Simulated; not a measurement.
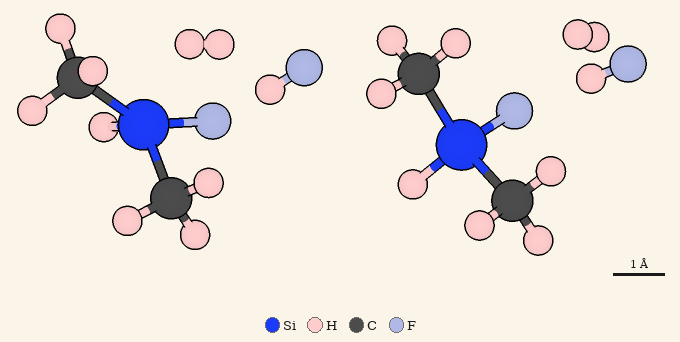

Two geometries of C2H10F2Si (started from a transition state, displaced along its imaginary mode), drawn at one scale. One is the start of a relaxation, the other its converged end. Style: ball-and-stick. Shown from a free direction.

These are results of RKS PBE0-D4/def2-TZVP, not measurements. (force threshold 0.005 eV/Å; at most 200 steps)

Which of the two is the end point?

The right one is the relaxed one. The energy falls by 228.6 kJ/mol in 49 accepted moves (51 points after the start). The largest force component goes from 6.6 to 0.0014 eV/Å. The line search rejected the trial steps at points 12, 13 of the run, counted from 0. The forces were under the threshold at step 40 (counted from 0), but the run went on from there. The largest move after the best rigid fit is that of an H atom, 2.30 Å. By element the largest moves are H 2.30 Å, F 0.83 Å, Si 0.65 Å, C 0.52 Å. Near-neighbour distances that change, for instance: H–Si 1.938 → 4.368 Å, H–H 0.613 → 0.748 Å, F–Si 1.724 → 1.635 Å, C–Si 1.939 → 1.851 Å. Bond angles that change, for instance: C–Si–F 149.1° → 107.1°, H–Si–F 84.0° → 104.8°, C–Si–H 126.0° → 111.9°.

Cost: a run of the PBE0-D4/def2-TZVP calculation behind this (15 atoms in its input) took 2.7 min on 8 threads of Arm Neoverse N1. The command was `dft run in.yaml --threads 8 --pin off --events-out ev --progress --plain --max-ram 19148MiB`. The host was shared with other jobs. The program was a development build.
